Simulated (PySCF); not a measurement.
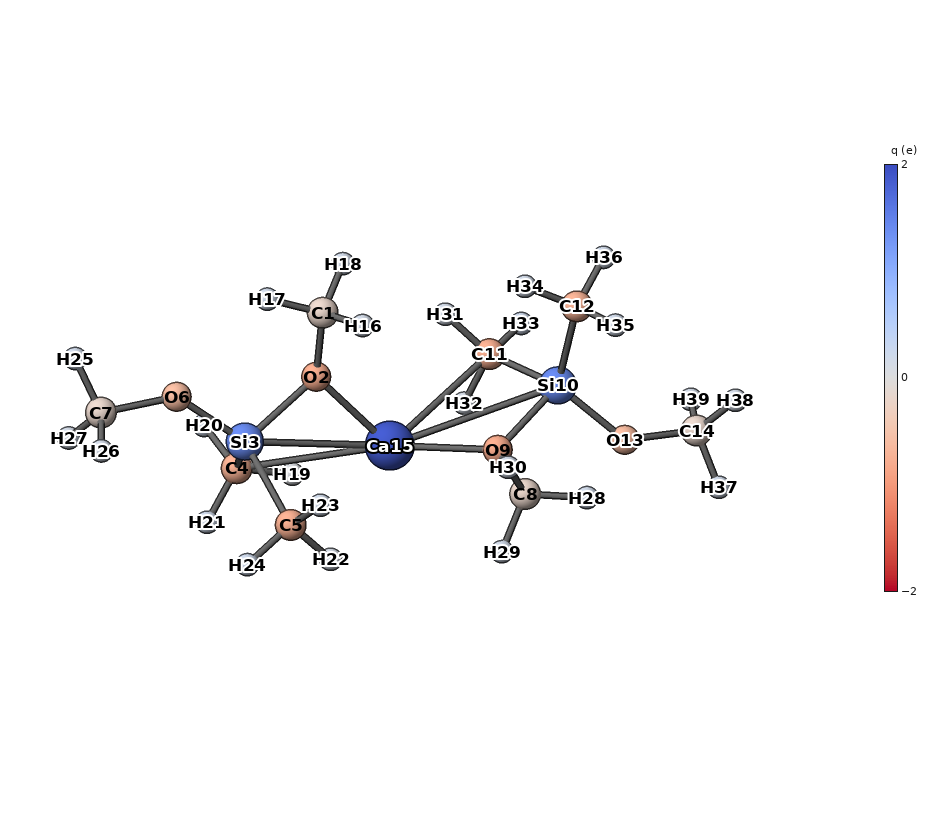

Atoms are coloured by their IAO charges. The species has charge +2 and is a spin singlet. The geometry was computed by an optimisation with GFN2-xTB. No frequency run is at hand to confirm it as a minimum. Level of theory: CAM-B3LYP/def2-SVP, gas phase (PySCF 2.14.0).

Give the IAO charges atom by atom.

```tsv
atom	value (e)
C1	−0.20
O2	−0.79
Si3	1.39
C4	−0.73
C5	−0.75
O6	−0.61
C7	−0.18
C8	−0.20
O9	−0.80
Si10	1.41
C11	−0.77
C12	−0.73
O13	−0.62
C14	−0.18
Ca15	1.85
H16	0.15
H17	0.18
H18	0.17
H19	0.06
H20	0.20
H21	0.20
H22	0.12
H23	0.17
H24	0.20
H25	0.18
H26	0.16
H27	0.15
H28	0.18
H29	0.16
H30	0.16
H31	0.15
H32	0.11
H33	0.22
H34	0.16
H35	0.18
H36	0.19
H37	0.18
H38	0.15
H39	0.15
```

The geometry is semi-empirical. Around Ca, Si such bond lengths and angles can be off by a tenth of an ångström or more and by several degrees, and values that hang on the shape move with them.

Timing: the PySCF run behind this (39 atoms in its input) took 2.6 min (wall time) on 2 threads of Arm Neoverse N1, with a peak memory of 1.4 GiB. The host was shared, so the time is rough.
